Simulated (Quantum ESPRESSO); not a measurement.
## Al5In3As8 (In on 38 % of the Al sites, one arrangement): unfolded bands

Wanted: the spectral function A(k,E) of Al5In3As8 (In on 38 % of the Al sites, one arrangement) along the parent's path. Spin–orbit coupling is left out of the bands unless a step names it.

Calculated with Quantum ESPRESSO 7.5; DFT, LDA, plane waves, ultrasoft GBRV pseudopotentials, scalar-relativistic.

The structure was built from a prototype and need not be the compound's stable phase.

**1. The structure**

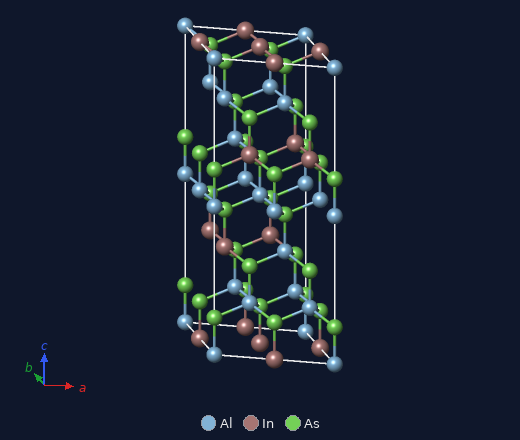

The starting structure, seen slightly off an axis (aluminium light blue, indium brown, arsenic green). This picture shows the conventional cell, with its axes. Bonds to atoms that aren't drawn are left out. Some periodic images of atoms are drawn too.

Structure file:

```cif
data_structure
_symmetry_space_group_name_H-M 'R3m:H'
_symmetry_Int_Tables_number 160
_cell_length_a 8.2164
_cell_length_b 8.2164
_cell_length_c 20.1260
_cell_angle_alpha 90.000
_cell_angle_beta 90.000
_cell_angle_gamma 120.000
_cell_volume 1176.66
loop_
_atom_site_label
_atom_site_type_symbol
_atom_site_symmetry_multiplicity
_atom_site_Wyckoff_symbol
_atom_site_fract_x
_atom_site_fract_y
_atom_site_fract_z
_atom_site_occupancy
Al1 Al 9 b 0.33333 0.16667 0.16667 1
Al2 Al 3 a 0.33333 0.66667 0.16667 1
In1 In 9 b 0.16667 0.83333 0.33333 1
Al3 Al 3 a 0.66667 0.33333 0.33333 1
As1 As 9 b 0.16667 0.83333 0.45833 1
As2 As 3 a 0.66667 0.33333 0.45833 1
As3 As 9 b 0.33333 0.16667 0.29167 1
As4 As 3 a 0.33333 0.66667 0.29167 1
```

**2. Relaxing the atoms**

Atoms near a foreign or missing neighbour move off the ideal sites, so they are relaxed first.

Input file relax.in:

```
&control
  calculation = 'relax'
  prefix = 'pes'
  outdir = './tmp'
  pseudo_dir = './pp'
  tprnfor = .true.
  nstep = 40
  forc_conv_thr = 0.00117
/
&system
  ibrav = 0
  nat = 16
  ntyp = 3
  ecutwfc = 40.0
  ecutrho = 200.0
  occupations = 'smearing'
  nbnd = 65
  smearing = 'fd'
  degauss = 0.00147
/
&electrons
  conv_thr = 9.6e-08
  mixing_beta = 0.5
  electron_maxstep = 120
/
&ions
/
ATOMIC_SPECIES
Al 26.9815 al_lda_v1.uspp.F.UPF
In 114.8180 in_lda_v1.4.uspp.F.UPF
As 74.9216 as_lda_v1.uspp.F.UPF
CELL_PARAMETERS angstrom
 0.000000000 5.809875000 5.809875000
 5.809875000 0.000000000 5.809875000
 5.809875000 5.809875000 0.000000000
ATOMIC_POSITIONS crystal
Al 0.000000000 0.000000000 0.000000000
Al 0.000000000 0.000000000 0.500000000
Al 0.000000000 0.500000000 0.000000000
Al 0.000000000 0.500000000 0.500000000
In 0.500000000 0.000000000 0.000000000
Al 0.500000000 0.000000000 0.500000000
In 0.500000000 0.500000000 0.000000000
In 0.500000000 0.500000000 0.500000000
As 0.125000000 0.125000000 0.125000000
As 0.125000000 0.125000000 0.625000000
As 0.125000000 0.625000000 0.125000000
As 0.125000000 0.625000000 0.625000000
As 0.625000000 0.125000000 0.125000000
As 0.625000000 0.125000000 0.625000000
As 0.625000000 0.625000000 0.125000000
As 0.625000000 0.625000000 0.625000000
K_POINTS automatic
4 4 4 0 0 0
```

On the command line:

```console
OMP_NUM_THREADS=1 mpirun -n 8 pw.x -nk 8 -in relax.in > relax.out
```

The program printed:

```text
Program PWSCF v.7.5 starts

     This program is part of the open-source Quantum ESPRESSO suite
     for quantum simulation of materials; please cite
         "P. Giannozzi et al., J. Phys.:Condens. Matter 21 395502 (2009);
         "P. Giannozzi et al., J. Phys.:Condens. Matter 29 465901 (2017);
         "P. Giannozzi et al., J. Chem. Phys. 152 154105 (2020);
          URL
     in publications or presentations arising from this work. More details at

     Parallel version (MPI & OpenMP), running on       8 processor cores
     Number of MPI processes:                 8
     Threads/MPI process:                     1

     MPI processes distributed on     1 nodes
     185083 MiB available memory on the printing compute node when the environment starts

     Current dimensions of program PWSCF are:
     Max number of different atomic species (ntypx) = 10
     Max number of k-points (npk) =  40000
     Max angular momentum in pseudopotentials (lmaxx) =  4
     Message from routine setup:
     using ibrav=0 with symmetry is DISCOURAGED, use correct ibrav instead

     K-points division:     npool     =       8
     Subspace diagonalization in iterative solution of the eigenvalue problem:
     a serial algorithm will be used

     G-vector sticks info
     --------------------
     sticks:   dense  smooth     PW     G-vecs:    dense   smooth      PW
     Sum        3307    2665    745               126309    90249   13323

     Using Slab Decomposition

     bravais-lattice index     =            0
     lattice parameter (alat)  =      15.5268  a.u.
     unit-cell volume          =    2646.8356 (a.u.)^3
     number of atoms/cell      =           16
     number of atomic types    =            3
     number of electrons       =        94.00
     number of Kohn-Sham states=           65
     kinetic-energy cutoff     =      40.0000  Ry
     charge density cutoff     =     200.0000  Ry
     scf convergence threshold =      9.6E-08
     mixing beta               =       0.5000
     number of iterations used =            8  plain     mixing
     energy convergence thresh.=      1.0E-04
     force convergence thresh. =      1.2E-03
     Exchange-correlation= SLA  PZ   NOGX NOGC
                           (   1   1   0   0   0   0   0)
     nstep                     =           40

     celldm(1)=  15.526753  celldm(2)=   0.000000  celldm(3)=   0.000000
     celldm(4)=   0.000000  celldm(5)=   0.000000  celldm(6)=   0.000000

     crystal axes: (cart. coord. in units of alat)
               a(1) = (   0.000000   0.707107   0.707107 )
               a(2) = (   0.707107   0.000000   0.707107 )
               a(3) = (   0.707107   0.707107   0.000000 )

     reciprocal axes: (cart. coord. in units 2 pi/alat)
               b(1) = ( -0.707107  0.707107  0.707107 )
               b(2) = (  0.707107 -0.707107  0.707107 )
               b(3) = (  0.707107  0.707107 -0.707107 )

     PseudoPot. # 1 for Al read from file:
     ./pp/al_lda_v1.uspp.F.UPF
     Pseudo is Ultrasoft + core correction, Zval =  3.0
     Generated by new atomic code, or converted to UPF format
     Using radial grid of  893 points,  3 beta functions with:
                l(1) =   0
                l(2) =   1
                l(3) =   2
     Q(r) pseudized with  8 coefficients,  rinner =    0.900   0.900   0.900
                                                       0.900   0.900

     PseudoPot. # 2 for In read from file:
     ./pp/in_lda_v1.4.uspp.F.UPF
     Pseudo is Ultrasoft + core correction, Zval = 13.0
     Generated by new atomic code, or converted to UPF format
     Using radial grid of  889 points,  6 beta functions with:
                l(1) =   0
                l(2) =   0
                l(3) =   1
                l(4) =   1
                l(5) =   2
                l(6) =   2
     Q(r) pseudized with  6 coefficients,  rinner =    1.400   1.400   1.400
                                                       1.400   1.400

     PseudoPot. # 3 for As read from file:
     ./pp/as_lda_v1.uspp.F.UPF
     Pseudo is Ultrasoft + core correction, Zval =  5.0
     Generated by new atomic code, or converted to UPF format
     Using radial grid of  875 points,  6 beta functions with:
                l(1) =   0
                l(2) =   0
                l(3) =   1
                l(4) =   1
                l(5) =   2
                l(6) =   2
     Q(r) pseudized with  8 coefficients,  rinner =    1.300   1.300   1.300
                                                       1.300   1.300

     atomic species   valence    mass     pseudopotential
     Al                3.00    26.98150     Al( 1.00)
     In               13.00   114.81800     In( 1.00)
     As                5.00    74.92160     As( 1.00)

      6 Sym. Ops. (no inversion) found ( 4 have fractional translation)

   Cartesian axes

     site n.     atom                  positions (alat units)
         1        Al     tau(   1) = (   0.0000000   0.0000000   0.0000000  )
         2        Al     tau(   2) = (   0.3535534   0.3535534   0.0000000  )
         3        Al     tau(   3) = (   0.3535534   0.0000000   0.3535534  )
         4        Al     tau(   4) = (   0.7071068   0.3535534   0.3535534  )
         5        In     tau(   5) = (   0.0000000   0.3535534   0.3535534  )
         6        Al     tau(   6) = (   0.3535534   0.7071068   0.3535534  )
         7        In     tau(   7) = (   0.3535534   0.3535534   0.7071068  )
         8        In     tau(   8) = (   0.7071068   0.7071068   0.7071068  )
         9        As     tau(   9) = (   0.1767767   0.1767767   0.1767767  )
        10        As     tau(  10) = (   0.5303301   0.5303301   0.1767767  )
        11        As     tau(  11) = (   0.5303301   0.1767767   0.5303301  )
        12        As     tau(  12) = (   0.8838835   0.5303301   0.5303301  )
        13        As     tau(  13) = (   0.1767767   0.5303301   0.5303301  )
        14        As     tau(  14) = (   0.5303301   0.8838835   0.5303301  )
        15        As     tau(  15) = (   0.5303301   0.5303301   0.8838835  )
        16        As     tau(  16) = (   0.8838835   0.8838835   0.8838835  )

     number of k points=    13  Fermi-Dirac smearing, width (Ry)=  0.0015
                       cart. coord. in units 2pi/alat
        k(    1) = (   0.0000000   0.0000000   0.0000000), wk =   0.0312500
        k(    2) = (   0.1767767   0.1767767  -0.1767767), wk =   0.1875000
        k(    3) = (  -0.3535534  -0.3535534   0.3535534), wk =   0.0937500
        k(    4) = (   0.3535534   0.0000000   0.0000000), wk =   0.1875000
[...]
xc contribution           =    -381.84194754 Ry
     ewald contribution        =    -312.28383048 Ry

     convergence has been achieved in   6 iterations

     Forces acting on atoms (cartesian axes, Ry/au):

[...]
Total force =     0.005858     Total SCF correction =     0.000097
     Energy error            =      9.5E-05 Ry
     Gradient error          =      1.8E-03 Ry/Bohr

     number of scf cycles    =   6
     number of bfgs steps    =   5

     energy             old  =    -751.4097973881 Ry
     energy             new  =    -751.4098922709 Ry

     CASE: energy            _new < energy            _old

     new trust radius        =       0.0100965345 bohr
     new conv_thr            =       0.0000000010 Ry

ATOMIC_POSITIONS (crystal)
[...]
XML data file
     NEW-OLD atomic charge density approx. for the potential

     total cpu time spent up to now is      202.6 secs

     per-process dynamical memory:   163.3 Mb

     Self-consistent Calculation

     iteration #  1     ecut=    40.00 Ry     beta= 0.50
     Davidson diagonalization with overlap
     ethr =  1.00E-06,  avg # of iterations =  4.0

     Threshold (ethr) on eigenvalues was too large:
     Diagonalizing with lowered threshold

     Davidson diagonalization with overlap
     ethr =  2.58E-08,  avg # of iterations =  2.0

     total cpu time spent up to now is      210.5 secs

     total energy              =    -751.40994260 Ry
     estimated scf accuracy    <       0.00002845 Ry

     iteration #  2     ecut=    40.00 Ry     beta= 0.50
     Davidson diagonalization with overlap
     ethr =  3.03E-08,  avg # of iterations =  2.0

     total cpu time spent up to now is      214.0 secs

     total energy              =    -751.40994972 Ry
     estimated scf accuracy    <       0.00001426 Ry

     iteration #  3     ecut=    40.00 Ry     beta= 0.50
     Davidson diagonalization with overlap
     ethr =  1.52E-08,  avg # of iterations =  2.0

     total cpu time spent up to now is      217.7 secs

     total energy              =    -751.40995246 Ry
     estimated scf accuracy    <       0.00000048 Ry

     iteration #  4     ecut=    40.00 Ry     beta= 0.50
     Davidson diagonalization with overlap
     ethr =  5.14E-10,  avg # of iterations =  4.0

     total cpu time spent up to now is      221.8 secs

     total energy              =    -751.40995259 Ry
     estimated scf accuracy    <       0.00000009 Ry

     iteration #  5     ecut=    40.00 Ry     beta= 0.50
     Davidson diagonalization with overlap
     ethr =  9.05E-11,  avg # of iterations =  2.0

     total cpu time spent up to now is      225.1 secs

     total energy              =    -751.40995260 Ry
     estimated scf accuracy    <          6.2E-09 Ry

     iteration #  6     ecut=    40.00 Ry     beta= 0.50
     Davidson diagonalization with overlap
     ethr =  6.59E-12,  avg # of iterations =  4.0

     total cpu time spent up to now is      229.4 secs

     total energy              =    -751.40995260 Ry
     estimated scf accuracy    <          1.2E-09 Ry

     iteration #  7     ecut=    40.00 Ry     beta= 0.50
     Davidson diagonalization with overlap
     ethr =  1.25E-12,  avg # of iterations =  2.8

     total cpu time spent up to now is      233.0 secs

     End of self-consistent calculation

          k = 0.0000 0.0000 0.0000 ( 11311 PWs)   bands (ev):

[...]
k = 0.1768 0.1768-0.1768 ( 11342 PWs)   bands (ev):

[...]
k =-0.3536-0.3536 0.3536 ( 11276 PWs)   bands (ev):

[...]
k = 0.3536 0.0000 0.0000 ( 11346 PWs)   bands (ev):

[...]
k =-0.1768-0.5303 0.5303 ( 11307 PWs)   bands (ev):

[...]
k = 0.0000-0.3536 0.3536 ( 11330 PWs)   bands (ev):

[...]
10.6526

          k =-0.7071 0.0000 0.0000 ( 11278 PWs)   bands (ev):

[...]
10.7771

          k =-0.7071 0.3536 0.0000 ( 11320 PWs)   bands (ev):

[...]
10.4711

          k = 0.1768-0.1768-0.1768 ( 11342 PWs)   bands (ev):

[...]
10.2134

          k =-0.3536 0.3536 0.3536 ( 11276 PWs)   bands (ev):

[...]
10.4416

          k =-0.5303 0.1768 0.5303 ( 11307 PWs)   bands (ev):

[...]
10.6730

          k = 0.5303-0.5303 0.1768 ( 11307 PWs)   bands (ev):

[...]
10.6284

          k =-0.3536 0.0000 0.3536 ( 11330 PWs)   bands (ev):

    -8.8475  -8.7759  -8.7699  -8.7395  -8.6732  -8.6686  -8.6650  -8.6544
    -8.6264  -8.5808  -8.5634  -8.5591  -8.5533  -8.5486  -8.5314  -6.1768
    -5.5103  -5.4961  -5.0302  -4.9998  -4.8391  -4.7564  -4.5801  -0.1507
    -0.1424  -0.0558   0.3084   0.3279   0.6637   0.8062   1.9470   2.5398
     2.5686   2.6643   2.7581   2.8361   3.1805   3.2526   3.4233   3.6964
     3.7932   3.8441   3.9732   4.0982   4.2783   4.4114   5.2601   7.3571
     7.7742   7.8523   7.9037   8.0114   8.0802   8.5261   8.5653   8.6913
     8.7589   9.3234   9.4405   9.4848   9.6286   9.7811   9.8623  10.0700
    10.5550

     the Fermi energy is     5.8410 ev

!    total energy              =    -751.40995260 Ry
     estimated scf accuracy    <          1.9E-10 Ry
     smearing contrib. (-TS)   =      -0.00000000 Ry
     internal energy E=F+TS    =    -751.40995260 Ry

     The total energy is F=E-TS. E is the sum of the following terms:
     one-electron contribution =    -221.30809762 Ry
     hartree contribution      =     164.04769528 Ry
     xc contribution           =    -381.84050318 Ry
     ewald contribution        =    -312.30904707 Ry

     convergence has been achieved in   7 iterations

     Forces acting on atoms (cartesian axes, Ry/au):

[...]
atom    9 type  3   force =    -0.00035622    0.00035622    0.00013550
     atom   10 type  3   force =     0.00008395   -0.00008395   -0.00008395
     atom   11 type  3   force =    -0.00013550    0.00035622    0.00035622
     atom   12 type  3   force =    -0.00035622    0.00013550    0.00035622
     atom   13 type  3   force =    -0.00013167   -0.00059079    0.00013167
     atom   14 type  3   force =     0.00059079    0.00013167    0.00013167
     atom   15 type  3   force =     0.00016064   -0.00016064   -0.00016064
     atom   16 type  3   force =    -0.00013167    0.00013167   -0.00059079

     Total force =     0.001867     Total SCF correction =     0.000050
     Energy error            =      6.0E-05 Ry
     Gradient error          =      5.9E-04 Ry/Bohr

     bfgs converged in   7 scf cycles and   6 bfgs steps
     (criteria: energy <  1.0E-04 Ry, force <  1.2E-03 Ry/Bohr)

     End of BFGS Geometry Optimization

     Final energy             =    -751.4099525995 Ry

     File ./tmp/pes.bfgs deleted, as requested
Begin final coordinates

ATOMIC_POSITIONS (crystal)
[...]
As               0.1098422333        0.1301497118        0.1300040275
As               0.1250258949        0.1249913684        0.6249913684
As               0.1098422333        0.6300040275        0.1300040275
As               0.1098422333        0.6300040275        0.6301497118
As               0.6352711505        0.1146016366        0.1355255763
As               0.6352711505        0.1146016366        0.6146016366
As               0.6410382252        0.6196539249        0.1196539249
As               0.6352711505        0.6355255763        0.6146016366
End final coordinates

     XML data file, charge density, pseudopotentials, collected wavefunctions

     Called by init_run:

     Called by electrons:

     Called by c_bands:

     Called by *egterg:

     Called by h_psi:
                                        0.00s GPU  (     457 calls)

     General routines

     Parallel routines

=------------------------------------------------------------------------------=
   JOB DONE.
=------------------------------------------------------------------------------=
```

Wall time 3.9 min (8 MPI ranks of Intel Xeon Platinum 8559C (Emerald Rapids), shared host).

Relaxation path:

| step | energy less that of the first step (eV) | largest force (eV/Å) |
| --- | --- | --- |
| 1 | 0.0000 | 1.4341 |
| 2 | -0.2207 | 1.0674 |
| 3 | -0.3862 | 0.6696 |
| 4 | -0.4950 | 0.1565 |
| 5 | -0.4987 | 0.1327 |
| 6 | -0.4999 | 0.0792 |
| 7 | -0.5008 | 0.0184 |

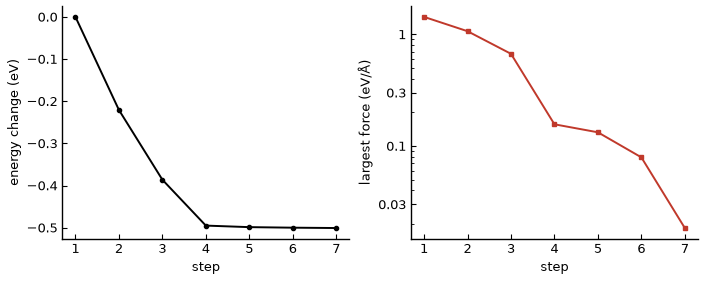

Energy and largest force along the relaxation.

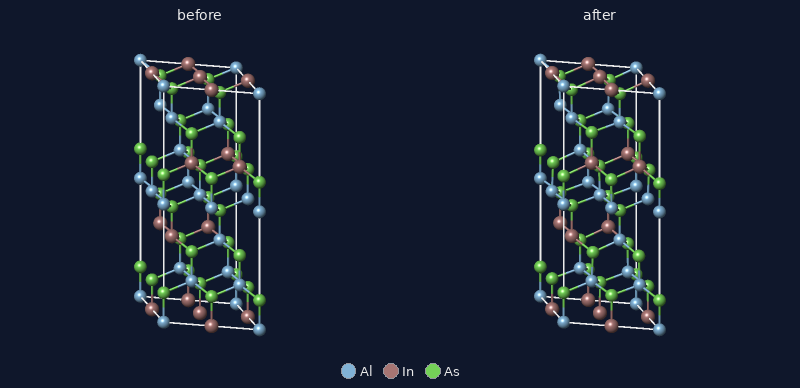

The structure before and after the relaxation, drawn at the same scale. Bonds to atoms that aren't drawn are left out.

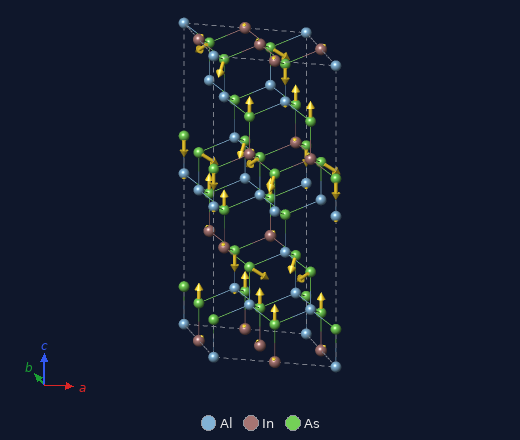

Displacements in the relaxation, exaggerated; the longest in the cell stands for 0.12 Å. Bonds to atoms that aren't drawn are left out. Some periodic images of atoms are drawn too.

The atoms that moved most (Å):

| atom | dx | dy | dz | length |
| --- | --- | --- | --- | --- |
| As16 | 0.001 | -0.001 | 0.121 | 0.121 |
| As13 | 0.001 | 0.121 | -0.001 | 0.121 |
| As14 | -0.121 | -0.001 | -0.001 | 0.121 |
| As15 | -0.062 | 0.062 | 0.062 | 0.108 |
| As9 | 0.059 | -0.059 | -0.058 | 0.102 |
| As11 | 0.058 | -0.059 | -0.059 | 0.102 |
| As12 | 0.059 | -0.058 | -0.059 | 0.102 |
| In7 | -0.001 | -0.008 | -0.008 | 0.012 |

Final coordinates:

```cif
data_structure
_symmetry_space_group_name_H-M 'P 1'
_symmetry_Int_Tables_number 1
_cell_length_a 8.2164
_cell_length_b 8.2164
_cell_length_c 8.2164
_cell_angle_alpha 60.000
_cell_angle_beta 60.000
_cell_angle_gamma 60.000
_cell_volume 392.22
loop_
_atom_site_label
_atom_site_type_symbol
_atom_site_fract_x
_atom_site_fract_y
_atom_site_fract_z
_atom_site_occupancy
Al1 Al 0.00053 0.99985 0.99976 1
Al2 Al 0.00053 0.99985 0.49985 1
Al3 Al 0.00159 0.49947 0.99947 1
Al4 Al 0.00053 0.49976 0.49985 1
In5 In 0.49865 0.00157 0.99989 1
Al6 Al 0.49946 0.00018 0.50018 1
In7 In 0.49865 0.49989 0.99989 1
In8 In 0.49865 0.49989 0.50157 1
As9 As 0.10984 0.13015 0.13000 1
As10 As 0.12503 0.12499 0.62499 1
As11 As 0.10984 0.63000 0.13000 1
As12 As 0.10984 0.63000 0.63015 1
As13 As 0.63527 0.11460 0.13553 1
As14 As 0.63527 0.11460 0.61460 1
As15 As 0.64104 0.61965 0.11965 1
As16 As 0.63527 0.63553 0.61460 1
```

Numbers from this step:

```
free energy       : -10223.4532 eV
Fermi energy      : 5.841 eV
gap on the k-mesh : 0.7680 eV
```

The relaxation ends 31 meV an atom lower, with a largest force of 0.018 eV/Å.

[end of part 1 of 5]

[Logs are printed without paths, hosts, clocks, repeated set-up lines and the standing remarks that a program may print on its own settings, such as how far it seeks lower states.]

[Hosts, paths, dates, database ids (printed as entryN), source tags and the programs' standing remarks are cut or masked in the printed files.]

[Maps of the electrostatic potential energy from the unnamed code leave out the sawtooth potential of an applied field or a dipole correction, so their vacuum need not be flat; work functions include it.]
